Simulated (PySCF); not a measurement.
Run report: C7H8OS, NMR shielding calculation

The run: NMR shielding calculation of C7H8OS. Method and program: GIAO CAM-B3LYP/6-31G* NMR shielding, non-relativistic, gas phase (PySCF 2.14.0).

Some settings of this run were made unusual or wrong on purpose. The geometry comes from this level: GFN2-xTB.

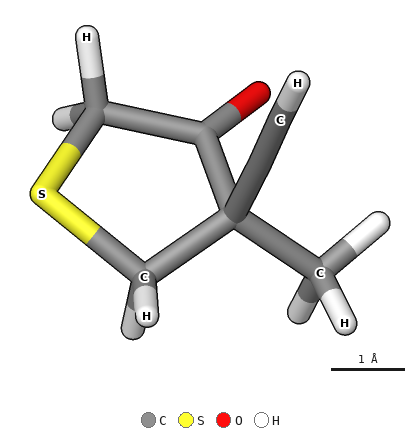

The input geometry (stick view, seen at a tilt). Bond lengths as drawn: C–C 1.20 to 1.53 Å, C–H 1.05 to 1.09 Å, C–O 1.20 Å and C–S 1.81 to 1.83 Å.

The input:
```
{"job": {"kind": "nmr", "xc": "CAM-B3LYP", "basis": "6-31G*", "pop": false, "grid": 0, "scf": {"max_cycle": 82}}, "charge": 0, "multiplicity": 1}
C      0.773057     0.530711     2.494512
C      0.573511     0.151692     1.377282
C      0.299293    -0.283189     0.013912
C      1.513151    -0.999670    -0.576337
C     -0.970270    -1.126609    -0.023690
S     -2.364160     0.036170     0.166934
C     -1.473261     1.362683    -0.692359
C     -0.002835     1.017552    -0.736987
O      0.819533     1.695680    -1.284779
H      0.964540     0.842117     3.477657
H      1.292855    -1.342031    -1.585281
H      1.785260    -1.853510     0.039033
H      2.352699    -0.309879    -0.620015
H     -1.020559    -1.844503     0.791942
H     -1.070835    -1.644593    -0.979358
H     -1.853663     1.475896    -1.709909
H     -1.625314     2.303514    -0.162466
```

The first line tells a small driver script what to run in PySCF; the rest is the geometry in Å.

Hardware: 1 CPU thread, shared host.

Launched with:
```bash
OMP_NUM_THREADS=1 python <driver script> task.json out
```

Log:
```
final grid: 15272 points
cycle   1  E = -744.6040825601  dE =  1.745e+00  |g| = 8.804e-01  |ddm| = 4.282e+00
cycle   2  E = -744.3256562159  dE =  2.784e-01  |g| = 1.541e+00  |ddm| = 2.103e+00
cycle   3  E = -744.7724150351  dE = -4.468e-01  |g| = 1.023e-01  |ddm| = 1.352e+00
cycle   4  E = -744.7745626771  dE = -2.148e-03  |g| = 6.103e-02  |ddm| = 1.789e-01
cycle   5  E = -744.7753343458  dE = -7.717e-04  |g| = 2.675e-02  |ddm| = 6.996e-02
cycle   6  E = -744.7755005187  dE = -1.662e-04  |g| = 5.420e-03  |ddm| = 2.726e-02
cycle   7  E = -744.7755091901  dE = -8.671e-06  |g| = 1.706e-03  |ddm| = 8.630e-03
cycle   8  E = -744.7755100163  dE = -8.262e-07  |g| = 5.792e-04  |ddm| = 3.504e-03
cycle   9  E = -744.7755101181  dE = -1.018e-07  |g| = 1.383e-04  |ddm| = 1.103e-03
cycle  10  E = -744.7755101235  dE = -5.357e-09  |g| = 5.640e-05  |ddm| = 2.435e-04
cycle  11  E = -744.7755101244  dE = -9.475e-10  |g| = 1.078e-05  |ddm| = 9.498e-05
converged SCF energy = -744.7755101244

GIAO shielding tensors (ppm)
atom      isotropic    diamagn.    paramagn.     s11        s22        s33       span
  0 C      125.245     281.133    -155.887     60.998     66.557    248.181    187.182
  1 C      118.934     247.159    -128.225     24.626     35.797    296.381    271.755
  2 C      151.533     249.314     -97.781    139.996    153.075    161.528     21.531
  3 C      172.435     246.627     -74.192    157.599    166.983    192.723     35.124
  4 C      154.042     249.985     -95.943    129.423    155.709    176.994     47.571
  5 S      598.001    1055.128    -457.127    454.285    500.873    838.846    384.561
  6 C      159.502     253.783     -94.281    135.921    160.632    181.953     46.032
  7 C       -5.170     247.044    -252.214    -75.353    -16.781     76.624    151.977
  8 O     -237.001     397.031    -634.032   -762.824   -334.295    386.118   1148.942
  9 H       30.959      32.518      -1.559     25.995     26.372     40.510     14.516
 10 H       31.708      30.173       1.535     27.298     29.643     38.183     10.885
 11 H       31.132      29.299       1.833     27.415     29.404     36.577      9.162
 12 H       30.341      29.527       0.814     26.773     28.359     35.891      9.118
 13 H       29.382      29.759      -0.376     25.432     27.815     34.900      9.469
 14 H       29.410      30.681      -1.271     22.650     30.003     35.577     12.927
 15 H       29.162      28.776       0.386     23.224     28.049     36.213     12.990
 16 H       28.945      29.026      -0.081     24.574     26.870     35.390     10.815
```

Outcome:

- outcome: converged
- total energy: −744.775510 hartree
- HOMO: −7.78 eV
- LUMO: 0.46 eV
- dipole moment: 1.42 D
- isotropic shielding, C: −5.2 to 172.4 ppm
- isotropic shielding, S: 598.0 ppm
- isotropic shielding, O: −237.0 ppm
- isotropic shielding, H: 28.9 to 31.7 ppm
- wall time: 18 s
- peak memory: 0.79 GiB

Diagnosis:

Some settings of this run were drawn to be unusual or wrong; see grid = 0. It converged; results that depend on the unusual settings are not reference values.

Hardware used: one thread of Arm Neoverse V1. The machine was shared with other jobs.
